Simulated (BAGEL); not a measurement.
**One shape, several levels: singlet [GeOF3]+**

Aim: a comparison of 4 runs (HF/STO-3G, HF/6-31G*, HF/def2-SVP, RI-MP2/def2-SVP) of singlet [GeOF3]+. 

The results are computed with BAGEL 1.2.2.

15 further runs of the same task are left out: 3 that didn't finish, 12 set aside as unsound or not needed.

**1. Starting point**

The species is [GeOF3]+ (5 atoms), meant as a singlet with charge +1. As SMILES of the parent species, `[O][Ge]([F])([F])[F]`. The shape is that of a PBE0-D4/def2-TZVP optimisation. That shape belongs to the parent species and isn't relaxed for this state.

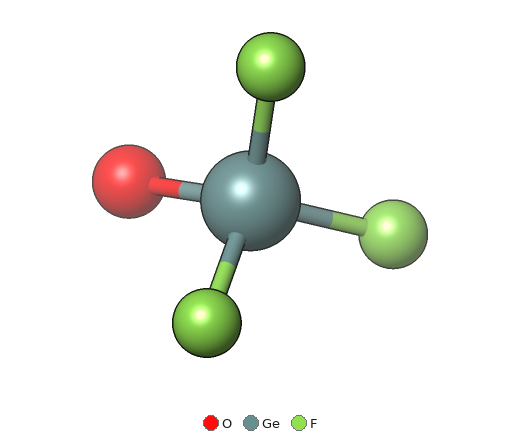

Viewed from a chosen angle; oxygen red, germanium teal, fluorine green.

**2. The energy at HF/STO-3G (density fitting with qzvpp-jkfit) (run 1)**

Contents of job.json:

```json
{ "bagel": [

{
  "title": "molecule",
  "basis": "sto-3g",
  "df_basis": "qzvpp-jkfit",
  "angstrom": true,
  "geometry": [
    { "atom": "O", "xyz": [   -0.574400,    0.094600,    1.657500 ] },
    { "atom": "Ge", "xyz": [    0.003900,   -0.010400,   -0.012400 ] },
    { "atom": "F", "xyz": [    1.388600,   -0.991000,   -0.000200 ] },
    { "atom": "F", "xyz": [   -1.154500,   -0.688300,   -1.051300 ] },
    { "atom": "F", "xyz": [    0.386300,    1.521400,   -0.635000 ] }
  ]
},
{ "title": "hf", "charge": 1 },
{ "title": "print", "file": "orbitals.molden", "orbitals": true }

]}
```

Command:

```
BAGEL_NUM_THREADS=1 BAGEL job.json > job.out
```

Log:

```text
* using 1 threads per process

  ===============================================================
  ===============================================================

  *** Geometry ***

  { "atom" : "O", "xyz" : [     -1.085459,      0.178768,      3.132221 ] },
  { "atom" : "Ge", "xyz" : [      0.007370,     -0.019653,     -0.023433 ] },
  { "atom" : "F", "xyz" : [      2.624074,     -1.872719,     -0.000378 ] },
  { "atom" : "F", "xyz" : [     -2.181689,     -1.300698,     -1.986669 ] },
  { "atom" : "F", "xyz" : [      0.730001,      2.875029,     -1.199976 ] },

  Number of auxiliary basis functions:      574

  Since a DF basis is specified, we compute 2- and 3-index integrals:
    o Being stored without compression. Storage requirement is 0.007 GB

  Number of basis functions:       38
  Number of electrons      :       67

    * METHOD: MOLECULE                             0.22

  *** RHF ***

  === Nuclear Repulsion ===
   432.7578372718

      * DIIS with orbital gradients will be used.

  === RHF iteration (sto-3g) ===
      0      -2419.08827714          0.01873880           0.05
      1      -2419.28649094          0.00773495           0.05
      2      -2419.31800762          0.00198771           0.05
      3      -2419.32172166          0.00057201           0.05
      4      -2419.32208720          0.00014450           0.05
      5      -2419.32211115          0.00004064           0.05
      6      -2419.32211356          0.00001608           0.05
      7      -2419.32211400          0.00000517           0.05
      8      -2419.32211404          0.00000376           0.05
      9      -2419.32211406          0.00000311           0.05
[... 15 lines of this table left out ...]
     25      -2419.32211419          0.00000008           0.05
     26      -2419.32211419          0.00000004           0.05
     27      -2419.32211419          0.00000002           0.05
     28      -2419.32211419          0.00000001           0.05
    * SCF iteration converged.

    * Permanent dipole moment:
           (    0.546669,    -0.080647,    -1.737397) a.u.

    * METHOD: HF                                   1.53

    * METHOD: PRINT                                0.00

  ===============================================================
```

Run time: 1.9 s. Hardware: 1 thread of Arm Neoverse V2, shared host.

**3. The energy at HF/6-31G(d) (density fitting with qzvpp-jkfit, spherical functions) (run 2)**

Contents of input.json:

```json
{ "bagel" : [

{
  "title" : "molecule",
  "basis" : "6-31gs.json",
  "df_basis" : "qzvpp-jkfit",
  "angstrom" : true,
  "geometry" : [
    { "atom" : "O", "xyz" : [   -0.574400,    0.094600,    1.657500 ] },
    { "atom" : "Ge", "xyz" : [    0.003900,   -0.010400,   -0.012400 ] },
    { "atom" : "F", "xyz" : [    1.388600,   -0.991000,   -0.000200 ] },
    { "atom" : "F", "xyz" : [   -1.154500,   -0.688300,   -1.051300 ] },
    { "atom" : "F", "xyz" : [    0.386300,    1.521400,   -0.635000 ] }
  ]
},
{ "title" : "hf", "charge" : 1 },
{ "title" : "print", "file" : "orbitals.molden", "orbitals" : true }

]}
```

The basis set 6-31G* is read from a file made from the Basis Set Exchange's data (not shown).

Command:

```
BAGEL_NUM_THREADS=1 BAGEL input.json > input.out
```

Log:

```text
* using 1 threads per process

  ===============================================================
  ===============================================================

  *** Geometry ***

  { "atom" : "O", "xyz" : [     -1.085459,      0.178768,      3.132221 ] },
  { "atom" : "Ge", "xyz" : [      0.007370,     -0.019653,     -0.023433 ] },
  { "atom" : "F", "xyz" : [      2.624074,     -1.872719,     -0.000378 ] },
  { "atom" : "F", "xyz" : [     -2.181689,     -1.300698,     -1.986669 ] },
  { "atom" : "F", "xyz" : [      0.730001,      2.875029,     -1.199976 ] },

  Number of auxiliary basis functions:      574

  Since a DF basis is specified, we compute 2- and 3-index integrals:
    o Being stored without compression. Storage requirement is 0.036 GB

  Number of basis functions:       88
  Number of electrons      :       67

    * METHOD: MOLECULE                             0.31

  *** RHF ***

  === Nuclear Repulsion ===
   432.7578372718

      * DIIS with orbital gradients will be used.

  === RHF iteration (6-31gs.json) ===
      0      -2447.37192917          0.02497492           0.13
      1      -2447.51744982          0.02043508           0.12
      2      -2447.74027921          0.00169895           0.12
      3      -2447.74338624          0.00076134           0.13
      4      -2447.74398498          0.00025935           0.12
      5      -2447.74410989          0.00008924           0.12
      6      -2447.74412441          0.00003473           0.13
      7      -2447.74412641          0.00001395           0.12
      8      -2447.74412681          0.00000835           0.12
      9      -2447.74412699          0.00000680           0.13
[... 22 lines of this table left out ...]
     32      -2447.74412758          0.00000002           0.12
     33      -2447.74412758          0.00000001           0.12
     34      -2447.74412758          0.00000001           0.12
     35      -2447.74412758          0.00000001           0.12
    * SCF iteration converged.

    * Permanent dipole moment:
           (    0.758964,    -0.139348,    -2.205262) a.u.

    * METHOD: HF                                   4.80

    * METHOD: PRINT                                0.01

  ===============================================================
```

Run time: 5.4 s. Hardware: 1 thread of Arm Neoverse V2, shared host; peak memory 0.15 GiB.

**4. The energy at HF/def2-SVP (density fitting with qzvpp-jkfit) (run 3)**

Contents of input.json:

```json
{ "bagel": [

{
  "title": "molecule",
  "basis": "svp",
  "df_basis": "qzvpp-jkfit",
  "angstrom": true,
  "geometry": [
    { "atom": "O", "xyz": [   -0.574400,    0.094600,    1.657500 ] },
    { "atom": "Ge", "xyz": [    0.003900,   -0.010400,   -0.012400 ] },
    { "atom": "F", "xyz": [    1.388600,   -0.991000,   -0.000200 ] },
    { "atom": "F", "xyz": [   -1.154500,   -0.688300,   -1.051300 ] },
    { "atom": "F", "xyz": [    0.386300,    1.521400,   -0.635000 ] }
  ]
},
{ "title": "hf", "charge": 1 },
{ "title": "print", "file": "orbitals.molden", "orbitals": true }

]}
```

Command:

```
BAGEL_NUM_THREADS=1 BAGEL input.json > input.out
```

Log:

```text
* using 1 threads per process

  ===============================================================
  ===============================================================

  *** Geometry ***

  { "atom" : "O", "xyz" : [     -1.085459,      0.178768,      3.132221 ] },
  { "atom" : "Ge", "xyz" : [      0.007370,     -0.019653,     -0.023433 ] },
  { "atom" : "F", "xyz" : [      2.624074,     -1.872719,     -0.000378 ] },
  { "atom" : "F", "xyz" : [     -2.181689,     -1.300698,     -1.986669 ] },
  { "atom" : "F", "xyz" : [      0.730001,      2.875029,     -1.199976 ] },

  Number of auxiliary basis functions:      574

  Since a DF basis is specified, we compute 2- and 3-index integrals:
    o Being stored without compression. Storage requirement is 0.036 GB

  Number of basis functions:       88
  Number of electrons      :       67

    * METHOD: MOLECULE                             0.27

  *** RHF ***

  === Nuclear Repulsion ===
   432.7578372718

      * DIIS with orbital gradients will be used.

  === RHF iteration (svp) ===
      0      -2447.08567937          0.02481203           0.13
      1      -2447.22412552          0.02061135           0.12
      2      -2447.45676015          0.00177503           0.12
      3      -2447.46007723          0.00079615           0.12
      4      -2447.46073429          0.00027465           0.12
      5      -2447.46086842          0.00009212           0.12
      6      -2447.46088490          0.00003363           0.12
      7      -2447.46088690          0.00001381           0.12
      8      -2447.46088729          0.00000823           0.12
      9      -2447.46088746          0.00000671           0.12
[... 22 lines of this table left out ...]
     32      -2447.46088802          0.00000002           0.12
     33      -2447.46088802          0.00000002           0.12
     34      -2447.46088802          0.00000001           0.12
     35      -2447.46088802          0.00000001           0.12
    * SCF iteration converged.

    * Permanent dipole moment:
           (    0.781268,    -0.144805,    -2.261059) a.u.

    * METHOD: HF                                   4.62

    * METHOD: PRINT                                0.01

  ===============================================================
```

It took 5.1 s on 1 thread of Arm Neoverse V2, shared host; peak memory 0.15 GiB.

**5. A single-point energy at RI-MP2/def2-SVP (density fitting with qzvpp-jkfit) (run 4)**

Contents of job.json:

```json
{ "bagel": [

{
  "title": "molecule",
  "basis": "svp",
  "df_basis": "qzvpp-jkfit",
  "angstrom": true,
  "geometry": [
    { "atom": "O", "xyz": [      -0.574400,       0.094600,       1.657500 ] },
    { "atom": "Ge", "xyz": [       0.003900,      -0.010400,      -0.012400 ] },
    { "atom": "F", "xyz": [       1.388600,      -0.991000,      -0.000200 ] },
    { "atom": "F", "xyz": [      -1.154500,      -0.688300,      -1.051300 ] },
    { "atom": "F", "xyz": [       0.386300,       1.521400,      -0.635000 ] }
  ]
},

{
  "title": "hf",
  "charge": 1
},

{
  "title": "mp2",
  "charge": 1,
  "ncore": 13
}

]}
```

Command:

```
BAGEL_NUM_THREADS=1 BAGEL job.json > job.out
```

Log:

```text
* using 1 threads per process

  ===============================================================
  ===============================================================

  *** Geometry ***

  { "atom" : "O", "xyz" : [     -1.085459,      0.178768,      3.132221 ] },
  { "atom" : "Ge", "xyz" : [      0.007370,     -0.019653,     -0.023433 ] },
  { "atom" : "F", "xyz" : [      2.624074,     -1.872719,     -0.000378 ] },
  { "atom" : "F", "xyz" : [     -2.181689,     -1.300698,     -1.986669 ] },
  { "atom" : "F", "xyz" : [      0.730001,      2.875029,     -1.199976 ] },

  Number of auxiliary basis functions:      574

  Since a DF basis is specified, we compute 2- and 3-index integrals:
    o Being stored without compression. Storage requirement is 0.036 GB

  Number of basis functions:       88
  Number of electrons      :       67

    * METHOD: MOLECULE                             0.28

  *** RHF ***

  === Nuclear Repulsion ===
   432.7578372718

      * DIIS with orbital gradients will be used.

  === RHF iteration (svp) ===
      0      -2447.08567937          0.02481203           0.13
      1      -2447.22412552          0.02061135           0.13
      2      -2447.45676015          0.00177503           0.13
      3      -2447.46007723          0.00079615           0.13
      4      -2447.46073429          0.00027465           0.13
      5      -2447.46086842          0.00009212           0.13
[... 28 lines of this table left out ...]
     34      -2447.46088802          0.00000001           0.13
     35      -2447.46088802          0.00000001           0.12
    * SCF iteration converged.

    * Permanent dipole moment:
           (    0.781268,    -0.144805,    -2.261059) a.u.

    * METHOD: HF                                   4.80

  *** RHF ***

  === Nuclear Repulsion ===
   432.7578372718

      * DIIS with orbital gradients will be used.

  === RHF iteration (svp) ===
      0      -2447.46088802          0.00000001           0.12
    * SCF iteration converged.

    * Permanent dipole moment:
           (    0.781268,    -0.144805,    -2.261059) a.u.

  === DF-MP2 calculation ===

    * freezing 13 orbitals
    * 3-index integral transformation done
    * assembly done

      MP2 correlation energy:   -0.9023104131      0.08

      MP2 total energy:       -2448.3631984338

    * METHOD: MP2                                  0.34

  ===============================================================
```

It took 5.7 s on 1 thread of Arm Neoverse V2, shared host; peak memory 0.15 GiB.

**6. The series**

| run | level | frozen core orbitals | energy (Eh) | HOMO energy (eV) | LUMO energy (eV) | HOMO–LUMO gap (eV) | wall time |
| --- | --- | --- | --- | --- | --- | --- | --- |
| 1 | HF/STO-3G (density fitting with qzvpp-jkfit) | – | -2419.322114 | -18.31 | -8.69 | 9.62 | 1.9 s |
| 2 | HF/6-31G* (density fitting with qzvpp-jkfit, spherical functions) | – | -2447.744128 | -23.90 | -13.08 | 10.83 | 5.4 s |
| 3 | HF/def2-SVP (density fitting with qzvpp-jkfit) | – | -2447.460888 | -24.13 | -13.27 | 10.87 | 5.1 s |
| 4 | RI-MP2/def2-SVP (density fitting with qzvpp-jkfit) | 13 | -2448.363198 | – | – | – | 5.7 s |

**7. Outcome**

```
                                           quantity           value
                                run 4: total energy  -2448.36320 Eh
run 4: correlation energy (13 core orbitals frozen)      -902.3 mEh
```

**Reading.** Over runs 1, 2, 3 the HOMO–LUMO gap runs from 9.62 eV (HF/STO-3G) to 10.87 eV (HF/def2-SVP). In run 1 the basis is minimal, so the values are rough. All runs together took 18 s, the longest 5.7 s.
